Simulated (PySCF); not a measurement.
## What a change does: NMR shielding calculation on C5H9NO

System: C5H9NO (N-Formylpyrrolidine), SMILES O=CN1CCCC1.
Method of the first run: GIAO PBE0/pcSseg-1 NMR shielding, non-relativistic, IEF-PCM dichloromethane (PySCF 2.14.0).

The geometry comes from this level: PBE0-D3(BJ)/def2-SVP. Text and figures count atoms from 1; the logs count them from 0 in places.

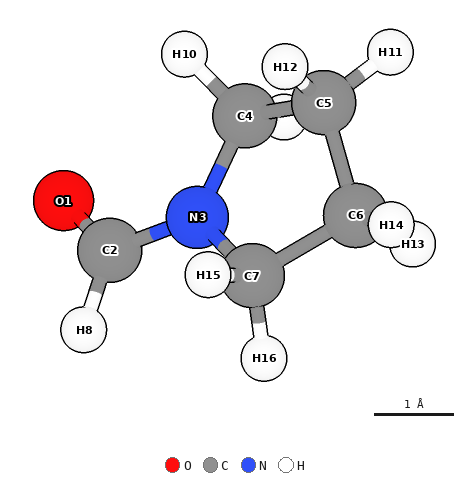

**Figure 1.** The input geometry (ball-and-stick view, seen at a tilt; atoms are numbered from 1 in the order of the input). Bond lengths as drawn: C–C 1.53 Å, C–H 1.10 to 1.12 Å, C–N 1.35 to 1.45 Å and C–O 1.21 Å.

**Input, the first run**
```
{"job": {"kind": "nmr", "xc": "PBE0", "basis": "pcSseg-1", "solvent": "dichloromethane", "pop": false}, "charge": 0, "multiplicity": 1}
O      2.730697     1.537123     0.036357
C      2.166321     0.486570    -0.178652
N      0.837778     0.285625    -0.037724
C     -0.058101     1.349295     0.388583
C     -1.441578     0.772443     0.104074
C     -1.235702    -0.730186     0.289904
C      0.146549    -0.963594    -0.314680
H      2.702149    -0.433776    -0.519834
H      0.083285     1.563873     1.463225
H      0.161407     2.280268    -0.155049
H     -2.219031     1.190232     0.759204
H     -1.734511     0.986526    -0.936784
H     -1.221663    -0.979612     1.363402
H     -2.013675    -1.343875    -0.185883
H      0.073819    -1.148294    -1.402800
H      0.669771    -1.822634     0.134121
```

The first line tells a small driver script what to run in PySCF; the rest is the geometry in Å.

Launched with:
```bash
OMP_NUM_THREADS=1 python <driver script> task.json out
```

Hardware: 1 CPU thread, shared host.

**Output (the first run)**
```
coarse grid: 13160 points
cycle   1  E = -325.3562096740  dE =  1.051e+00  |g| = 7.982e-01  |ddm| = 3.469e+00
cycle   2  E = -325.0043088444  dE =  3.519e-01  |g| = 1.563e+00  |ddm| = 1.818e+00
cycle   3  E = -325.4754787079  dE = -4.712e-01  |g| = 1.428e-01  |ddm| = 1.342e+00
cycle   4  E = -325.4789823908  dE = -3.504e-03  |g| = 7.798e-02  |ddm| = 1.650e-01
cycle   5  E = -325.4802418855  dE = -1.259e-03  |g| = 1.638e-02  |ddm| = 5.885e-02
cycle   6  E = -325.4802975981  dE = -5.571e-05  |g| = 4.667e-03  |ddm| = 1.300e-02
cycle   7  E = -325.4803018395  dE = -4.241e-06  |g| = 1.026e-03  |ddm| = 3.135e-03
final grid: 126592 points
cycle   8  E = -325.5318824458  dE = -2.225e-05  |g| = 1.222e-02  |ddm| = 2.715e-02
cycle   9  E = -325.5318200901  dE =  6.236e-05  |g| = 2.171e-02  |ddm| = 2.413e-02
cycle  10  E = -325.5319131322  dE = -9.304e-05  |g| = 2.544e-03  |ddm| = 1.608e-02
cycle  11  E = -325.5319144767  dE = -1.344e-06  |g| = 2.048e-04  |ddm| = 1.734e-03
cycle  12  E = -325.5319144845  dE = -7.764e-09  |g| = 7.774e-05  |ddm| = 2.363e-04
cycle  13  E = -325.5319144857  dE = -1.281e-09  |g| = 2.175e-05  |ddm| = 8.729e-05
cycle  14  E = -325.5319144858  dE = -9.209e-11  |g| = 7.096e-06  |ddm| = 2.267e-05
converged SCF energy = -325.5319144858

GIAO shielding tensors (ppm)
atom      isotropic    diamagn.    paramagn.     s11        s22        s33       span
  0 O      -65.587     400.675    -466.262   -364.630   -162.932    330.801    695.431
  1 C       20.138     244.854    -224.715    -62.303     34.776     87.941    150.244
  2 N      111.392     333.641    -222.249     -6.170    106.702    233.644    239.814
  3 C      139.735     244.462    -104.728    120.720    135.964    162.519     41.799
  4 C      157.493     249.338     -91.846    138.045    165.409    169.024     30.980
  5 C      156.567     249.050     -92.483    136.232    165.075    168.393     32.161
  6 C      138.037     245.010    -106.973    111.725    136.432    165.954     54.229
  7 H       22.966      27.369      -4.403     18.479     23.768     26.652      8.173
  8 H       28.259      30.040      -1.781     23.566     26.304     34.907     11.341
  9 H       27.785      29.997      -2.212     23.248     26.840     33.267     10.020
 10 H       29.308      29.065       0.244     24.852     26.491     36.582     11.730
 11 H       29.505      30.314      -0.809     24.884     27.309     36.321     11.437
 12 H       29.419      30.413      -0.995     24.896     27.211     36.150     11.255
 13 H       29.354      29.320       0.034     25.003     26.391     36.668     11.665
 14 H       27.934      30.208      -2.274     23.077     26.244     34.482     11.405
 15 H       27.652      29.930      -2.278     23.485     26.031     33.439      9.954
```

For the second run the input was changed thus:
```diff
-"solvent": "dichloromethane"
-"pop": false
+"solvent": "benzene"
+"pop": true
```

Predict how the results change.

The total energy of the second run is 3.0 kcal/mol higher: the change of the electrostatic solvation energy at this fixed geometry, without cavity or dispersion terms. The dipole moment goes from 5.54 to 5.03 D. Of all shieldings, the largest change is that of O1, by −22.4 ppm. The number of SCF iterations is the same.

**Output (the second run)**
```
coarse grid: 13160 points
cycle   1  E = -325.3449678171  dE =  1.062e+00  |g| = 8.095e-01  |ddm| = 3.469e+00
cycle   2  E = -324.9205635275  dE =  4.244e-01  |g| = 1.672e+00  |ddm| = 2.028e+00
cycle   3  E = -325.4701988655  dE = -5.496e-01  |g| = 1.489e-01  |ddm| = 1.530e+00
cycle   4  E = -325.4739091018  dE = -3.710e-03  |g| = 8.628e-02  |ddm| = 1.816e-01
cycle   5  E = -325.4754739292  dE = -1.565e-03  |g| = 1.793e-02  |ddm| = 6.755e-02
cycle   6  E = -325.4755394524  dE = -6.552e-05  |g| = 5.377e-03  |ddm| = 1.420e-02
cycle   7  E = -325.4755450857  dE = -5.633e-06  |g| = 1.199e-03  |ddm| = 3.674e-03
final grid: 126592 points
cycle   8  E = -325.5271350607  dE = -1.990e-05  |g| = 1.276e-02  |ddm| = 2.731e-02
cycle   9  E = -325.5270585158  dE =  7.654e-05  |g| = 2.355e-02  |ddm| = 2.607e-02
cycle  10  E = -325.5271681433  dE = -1.096e-04  |g| = 2.710e-03  |ddm| = 1.775e-02
cycle  11  E = -325.5271696790  dE = -1.536e-06  |g| = 2.065e-04  |ddm| = 1.872e-03
cycle  12  E = -325.5271696872  dE = -8.198e-09  |g| = 7.674e-05  |ddm| = 2.503e-04
cycle  13  E = -325.5271696885  dE = -1.273e-09  |g| = 1.997e-05  |ddm| = 8.791e-05
cycle  14  E = -325.5271696886  dE = -8.811e-11  |g| = 4.252e-06  |ddm| = 2.193e-05
converged SCF energy = -325.5271696886

GIAO shielding tensors (ppm)
atom      isotropic    diamagn.    paramagn.     s11        s22        s33       span
  0 O      -87.948     399.692    -487.639   -402.604   -187.613    326.373    728.977
  1 C       21.746     244.843    -223.098    -64.225     42.558     86.903    151.128
  2 N      115.908     333.665    -217.757      2.402    105.736    239.587    237.185
  3 C      139.726     244.083    -104.357    120.765    135.971    162.443     41.678
  4 C      157.279     249.419     -92.140    138.058    165.187    168.591     30.533
  5 C      156.469     248.947     -92.479    136.344    164.874    168.188     31.845
  6 C      138.191     245.018    -106.827    112.487    136.567    165.519     53.032
  7 H       23.004      27.414      -4.410     18.589     23.766     26.657      8.067
  8 H       28.262      30.022      -1.760     23.573     26.280     34.934     11.361
  9 H       27.729      29.900      -2.171     23.196     26.716     33.275     10.080
 10 H       29.367      29.152       0.215     24.944     26.559     36.597     11.654
 11 H       29.558      30.384      -0.826     24.961     27.375     36.338     11.376
 12 H       29.464      30.441      -0.978     24.946     27.268     36.176     11.230
 13 H       29.425      29.401       0.024     25.092     26.490     36.693     11.601
 14 H       28.010      30.308      -2.298     23.168     26.293     34.570     11.402
 15 H       27.754      30.051      -2.297     23.637     26.111     33.514      9.876
```

**The two runs side by side**

| quantity | the first run | the second run |
| --- | --- | --- |
| outcome | converged | converged |
| total energy (hartree) | −325.531914 | −325.527170 |
| HOMO (eV) | −6.92 | −6.91 |
| LUMO (eV) | 0.56 | 0.59 |
| dipole moment (D) | 5.54 | 5.03 |
| shielding of O1 (ppm) | −65.6 | −87.9 |
| shielding of C2 (ppm) | 20.1 | 21.7 |
| shielding of N3 (ppm) | 111.4 | 115.9 |
| shielding of C5 (ppm) | 157.5 | 157.3 |
| shielding of C6 (ppm) | 156.6 | 156.5 |
| shielding of C7 (ppm) | 138.0 | 138.2 |
| shielding of H16 (ppm) | 27.7 | 27.8 |
| SCF iterations | 14 | 14 |
| basis functions | 164 | 164 |
| wall time (shared host) | 51 s | 57 s |

Hardware used for the timed runs behind this: one thread of Intel Xeon at 2.5 GHz. The machines were shared with other jobs.
